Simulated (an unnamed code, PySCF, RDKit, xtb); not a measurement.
# CuSi2H5: from the formula to a structure, part 2 of 3

Only the formula CuSi2H5 is given. Aim: find the structure of lowest free energy at 298.15 K, then its properties.

xtb, the unnamed code and PySCF; isolated molecules.

## (10) c058a at CCSD(T)/def2-TZVP

File input.yaml:

```yaml
crystal:
  periodic: [false, false, false]
  atoms:
    - {symbol: Cu, position_ang: [-1.178269, -1.335595, -1.476499]}
    - {symbol: Si, position_ang: [-2.728326, -2.141085, -0.295118]}
    - {symbol: Si, position_ang: [0.166858, 0.105338, -0.444302]}
    - {symbol: H, position_ang: [-3.735438, -1.194151, 0.304282]}
    - {symbol: H, position_ang: [-2.354350, -2.932475, 0.931281]}
    - {symbol: H, position_ang: [-0.181836, 0.337616, 0.989497]}
    - {symbol: H, position_ang: [0.147566, 1.460733, -1.081590]}
    - {symbol: H, position_ang: [1.593296, -0.351798, -0.436030]}
basis:
  gaussian: {orbitals: def2-TZVP}
correlation: {method: ccsd_t, frozen_orbitals: {Cu: 5, H: 0, Si: 5}}
```

Started as:

```
$ dft run input.yaml --threads 1 --pin off --max-ram 2610MiB --events-out events.jsonl --progress --plain --runs-dir runs
```

Output (excerpt; [...] marks lines left out):

```text
Warning: RAYON_NUM_THREADS=1 ignored (pool sized by the plan → 1); use --threads N
Functional definition: HF
  name "HF"
[...]
1152 factors; integrals over basis functions are off by at most 1.2e-3 eV
[...]
mean field -60399.28583764 eV, -2219.6328144268 hartree, gradient 2.7e-6 eV, S^2 0.000000; 0 other end points of the search recorded, 0 dependent functions left out; unrestricted orbitals would lower it
15 core orbitals not correlated, not the lowest: weight in the atoms' cores, before any rotation towards them, 1.000 or more for the frozen orbitals, at most 0.000 for the correlated occupied ones
reference -60399.28583764 eV, -2219.6328144268 hartree; 16, 16 occupied and 118, 118 virtual orbitals, 1152 factors
second order -26.58442592 eV of doubles, -0.00000000 eV of singles
cycle   1  -21.85480237 eV  change     4.7e0 eV  update   3.0e-1
[...]
cycle  18  -24.47439585 eV  change    2.8e-7 eV  update   7.1e-6
perturbative correction -0.95588232 eV, -0.0351280273 hartree
Total energy: -60424.71611581 eV, -2220.5673599124 hartree
```

It took 61 s on 1 thread of Intel Xeon Platinum 8375C at 2.90GHz (Ice Lake), shared host; peak memory 1.1 GiB.

For c058a, c506a the log finds that unrestricted Hartree-Fock orbitals lie lower, a sign to watch the closed-shell reference there.

## (11) Putting it together

Energies in kcal/mol from c434; G adds the thermal terms to the CCSD(T)/def2-TZVP energy.

```csv
label,SMILES,spin,B3LYP/6-31G*,HF/def2-TZVP,MP2/def2-TZVP,CCSD(T)/def2-TZVP,G,share at equilibrium,T1
c434,[H]1[SiH2]2[SiH2][Cu]12 ‡,singlet,0.0,0.0,0.0,0.0,0.0,100.0 %,0.024
c058a,[SiH2][Cu][SiH3] ‡,singlet,8.6,13.9,12.6,12.4,9.7,< 0.1 %,0.029
c506a,[SiH3][SiH][CuH] ‡,singlet,20.0,24.0,23.3,22.7,19.7,< 0.1 %,0.035
```

‡ marks the bonded skeleton alone, with all bonds drawn single: no Lewis structure was assigned that passes a check against the bond lengths.

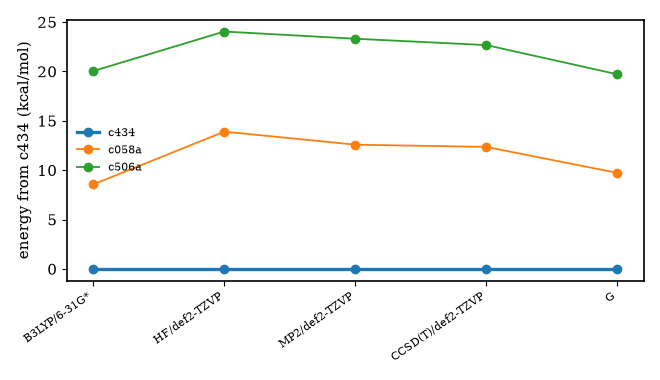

The finalists at each level, measured from c434.

Lowest found: c434, `[H]1[SiH2]2[SiH2][Cu]12` ‡, a singlet of point group Cs. Bond lengths: Cu1–Si2 2.205 Å, Cu1–Si3 2.140 Å, Si3–H4 1.490 Å, Si2–H5 1.490 Å, Si3–H6 1.490 Å, Si2–H7 1.490 Å, Cu1–H8 1.643 Å. Angles: Si2–Cu1–Si3 68.3°, Cu1–Si2–H5 120.3°, Cu1–Si2–H7 120.3°, Si2–Cu1–H8 48.5°, Si3–Cu1–H8 116.8°, Cu1–Si3–H4 125.2°, Cu1–Si3–H6 125.2°, H5–Si2–H7 110.3°, H4–Si3–H6 109.4°. A long bond or contact: Si2–Si3 2.441 Å. H8 bridges Cu1 and Si2 (1.643 and 1.661 Å).

```xyz
8

Cu    0.1847   -0.2935   -1.3466
Si    0.7053    0.7351    0.5330
Si   -0.3608   -1.4544    0.3662
H     0.5323   -2.4145    1.0739
H     2.1294    0.8587    0.9537
H    -1.6552   -1.3509    1.0972
H    -0.0702    1.9271    0.9779
H     0.8947    1.1608   -1.0615
```

‡ marks the bonded skeleton alone, with all bonds drawn single: no Lewis structure was assigned that passes a check against the bond lengths.

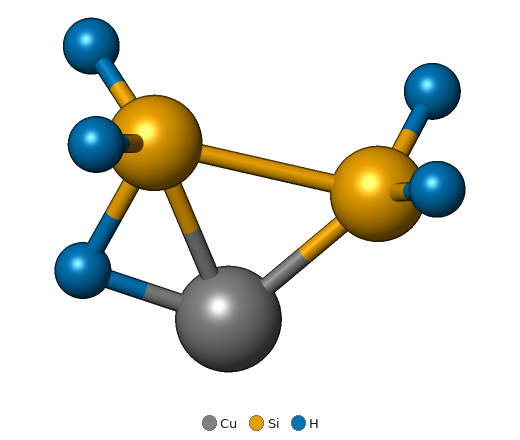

The lowest structure found, seen from a chosen angle (copper grey, silicon amber, hydrogen blue).

## (12) Density, orbitals and dipole (PBE0/def2-TZVPD)

File input.yaml:

```yaml
crystal:
  periodic: [false, false, false]
  atoms:
    - {symbol: Cu, position_ang: [0.184674, -0.293505, -1.346593]}
    - {symbol: Si, position_ang: [0.705274, 0.735103, 0.532955]}
    - {symbol: Si, position_ang: [-0.360842, -1.454362, 0.366210]}
    - {symbol: H, position_ang: [0.532275, -2.414466, 1.073949]}
    - {symbol: H, position_ang: [2.129410, 0.858723, 0.953672]}
    - {symbol: H, position_ang: [-1.655173, -1.350915, 1.097230]}
    - {symbol: H, position_ang: [-0.070248, 1.927144, 0.977945]}
    - {symbol: H, position_ang: [0.894680, 1.160818, -1.061519]}
basis:
  gaussian:
    orbitals: def2-TZVPD
hamiltonian:
  xc: pbe0
output: {forces: true, orbitals: {seedname: orbitals}}
```

Started as:

```
$ dft run input.yaml --threads 1 --pin off --max-ram 2610MiB --events-out events.jsonl --progress --plain --runs-dir runs
```

Output (excerpt; [...] marks lines left out):

```text
Warning: RAYON_NUM_THREADS=1 ignored (pool sized by the plan → 1); use --threads N
Functional definition: PBE0
  name "PBE0"
[...]
1395 factors; their error is unknown
[...]
mean field -60463.78659718 eV, -2222.0031736200 hartree, gradient 4.3e-5 eV, S^2 0.000000; 0 other end points of the search recorded, 0 dependent functions left out
[...]
reference -60463.78663864 eV, -2222.0031751435 hartree; 31, 31 occupied and 148, 148 virtual orbitals, 1395 factors
[...]
Atom 3 at     0.532275    -2.414466     1.073949 Å, force    -0.024591     0.041439     0.045484 eV/Å
Atom 4 at     2.129410     0.858723     0.953672 Å, force    -0.034723     0.049180     0.008012 eV/Å
Atom 5 at    -1.655173    -1.350915     1.097230 Å, force     0.048837     0.005974     0.045192 eV/Å
Atom 6 at    -0.070248     1.927144     0.977945 Å, force     0.060555     0.003716     0.006639 eV/Å
Atom 7 at     0.894680     1.160818    -1.061519 Å, force     0.148791     0.300211     0.283202 eV/Å
Dipole moment:     0.122938     0.259572    -0.301429 e Å
```

Wall time 12 s (1 thread of Intel Xeon Platinum 8375C at 2.90GHz (Ice Lake), shared host); peak memory 0.49 GiB.

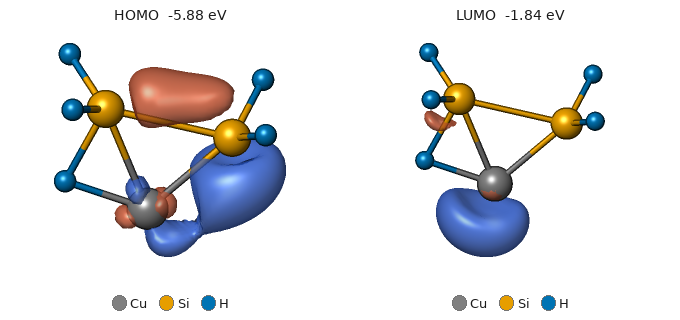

Frontier orbitals of this run, surfaces at ±0.2 Å^-3/2.

## (13) Frequencies after a tight-binding relaxation (GFN2-xTB)

File start.xyz:

```xyz
8
c434
Cu     0.184674    -0.293505    -1.346593
Si     0.705274     0.735103     0.532955
Si    -0.360842    -1.454362     0.366210
H      0.532275    -2.414466     1.073949
H      2.129410     0.858723     0.953672
H     -1.655173    -1.350915     1.097230
H     -0.070248     1.927144     0.977945
H      0.894680     1.160818    -1.061519
```

Started as:

```
$ xtb start.xyz --gfn 2 --ohess tight
```

Output:

```text
* xtb version 6.7.1
   ID    Z sym.   atoms
    1   29 Cu     1
    2   14 Si     2, 3
    3    1 H      4-8

           -------------------------------------------------
          |                Calculation Setup                |
           -------------------------------------------------

          program call               : xtb start.xyz --gfn 2 --ohess tight
          coordinate file            : start.xyz
          omp threads                :                     1

           -------------------------------------------------
          |                 G F N 2 - x T B                 |
           -------------------------------------------------

      * Hamiltonian:
        H0-scaling (s, p, d)           1.850000    2.230000    2.230000
        zeta-weighting                 0.500000
      * Dispersion:
        s8                             2.700000
        a1                             0.520000
        a2                             5.000000
        s9                             5.000000
      * Repulsion:
        kExp                           1.500000    1.000000
        rExp                           1.000000
      * Coulomb:
        alpha                          2.000000
        third order                    shell-resolved
        anisotropic                    true
        a3                             3.000000
        a5                             4.000000
        cn-shift                       1.200000
        cn-exp                         4.000000
        max-rad                        5.000000

          ...................................................
          :                      SETUP                      :
          :.................................................:
          :  # basis functions                  35          :
          :  # atomic orbitals                  32          :
          :  # shells                           14          :
          :  # electrons                        24          :
          :  max. iterations                   250          :
          :  Hamiltonian                  GFN2-xTB          :
          :  restarted?                      false          :
          :  GBSA solvation                  false          :
          :  PC potential                    false          :
          :  electronic temp.          300.0000000     K    :
          :  accuracy                    1.0000000          :
          :  -> integral cutoff          0.2500000E+02      :
          :  -> integral neglect         0.1000000E-07      :
          :  -> SCF convergence          0.1000000E-05 Eh   :
          :  -> wf. convergence          0.1000000E-03 e    :
          :  Broyden damping             0.4000000          :
          :  net charge                          0          :
          :  unpaired electrons                  0          :
          ...................................................

[... 7 lines left out ...]
   *** convergence criteria satisfied after 16 iterations ***
[... 28 lines left out ...]
         :: total energy              -9.802239375928 Eh    ::
[... 39 lines left out ...]
          :   energy convergence         0.1000000E-05 Eh   :
          :   grad. convergence          0.8000000E-03 Eh/α :
[... 26 lines left out ...]
 * total energy  :    -9.8022394 Eh     change       -0.1516298E-10 Eh
[... 16 lines left out ...]
 * total energy  :    -9.8177604 Eh     change       -0.1552102E-01 Eh
[... 16 lines left out ...]
 * total energy  :    -9.8287591 Eh     change       -0.1099865E-01 Eh
[... 16 lines left out ...]
 * total energy  :    -9.8448350 Eh     change       -0.1607594E-01 Eh
[... 16 lines left out ...]
 * total energy  :    -9.8569014 Eh     change       -0.1206645E-01 Eh
[... 16 lines left out ...]
 * total energy  :    -9.8642954 Eh     change       -0.7393941E-02 Eh
[... 16 lines left out ...]
 * total energy  :    -9.8695050 Eh     change       -0.5209563E-02 Eh
[... 16 lines left out ...]
 * total energy  :    -9.8716282 Eh     change       -0.2123229E-02 Eh
[... 16 lines left out ...]
 * total energy  :    -9.8728881 Eh     change       -0.1259893E-02 Eh
[... 16 lines left out ...]
 * total energy  :    -9.8740506 Eh     change       -0.1162555E-02 Eh
[... 16 lines left out ...]
 * total energy  :    -9.8756355 Eh     change       -0.1584921E-02 Eh
[... 17 lines left out ...]
 final structure:
[... 37 lines left out ...]
          |                Final Singlepoint                |
[... 18 lines left out ...]
          :  -> SCF convergence          0.1000000E-05 Eh   :
          :  -> wf. convergence          0.1000000E-03 e    :
[... 5 lines left out ...]
 iter      E             dE          RMSdq      gap      omega  full diag
   1     -9.7976167 -0.979762E+01  0.121E+01    2.30       0.0  T
   2     -9.8186476 -0.210309E-01  0.980E+00    2.17       1.0  T
   3     -9.7994797  0.191679E-01  0.703E+00    3.11       1.0  T
[... 12 lines of this table left out ...]
  16     -9.8603436 -0.303995E-09  0.240E-04    3.33     147.1  T

   *** convergence criteria satisfied after 16 iterations ***

         #    Occupation            Energy/Eh            Energy/eV
      -------------------------------------------------------------
         1        2.0000           -0.7507496             -20.4289
       ...           ...                  ...                  ...
         6        2.0000           -0.3948565             -10.7446
         7        2.0000           -0.3911847             -10.6447
         8        2.0000           -0.3847653             -10.4700
[... 8 lines of this table left out ...]
        17                         -0.1436108              -3.9078
       ...                                ...                  ...
        32                          2.0215007              55.0078
      -------------------------------------------------------------
                  HL-Gap            0.1223688 Eh            3.3298 eV
             Fermi-level           -0.2683201 Eh           -7.3014 eV

         :::::::::::::::::::::::::::::::::::::::::::::::::::::
         ::                     SUMMARY                     ::
         :::::::::::::::::::::::::::::::::::::::::::::::::::::
         :: total energy              -9.802239375924 Eh    ::
         :: gradient norm              0.082714859796 Eh/a0 ::
         :: HOMO-LUMO gap              3.329823462255 eV    ::
         ::.................................................::
         :: SCC energy                -9.860341319899 Eh    ::
         :: -> isotropic ES            0.013519601521 Eh    ::
         :: -> anisotropic ES          0.000779384166 Eh    ::
         :: -> anisotropic XC         -0.050764070829 Eh    ::
         :: -> dispersion             -0.005683060393 Eh    ::
         :: repulsion energy           0.058101943975 Eh    ::
         :: add. restraining           0.000000000000 Eh    ::
         :: total charge              -0.000000000000 e     ::
         :::::::::::::::::::::::::::::::::::::::::::::::::::::

last geometry written to: xtblast.xyz

########################################################################
[ERROR] Program stopped due to fatal error
-7- Geometry optimization failed
-6- xtb_geoopt: Trying to recover from failed geometry optimization
-5- xtb_geoopt: Geometry optimization did not converge
-4- optimizer_ancopt: Could not relax/optimize structure
-3- optimizer_relax: SCF not converged, aborting...
-2- xtb_calculator_singlepoint: Electronic structure method terminated
-1- scf: Self consistent charge iterator did not converge
########################################################################
```

The run stopped without converging.

[end of part 2 of 3]
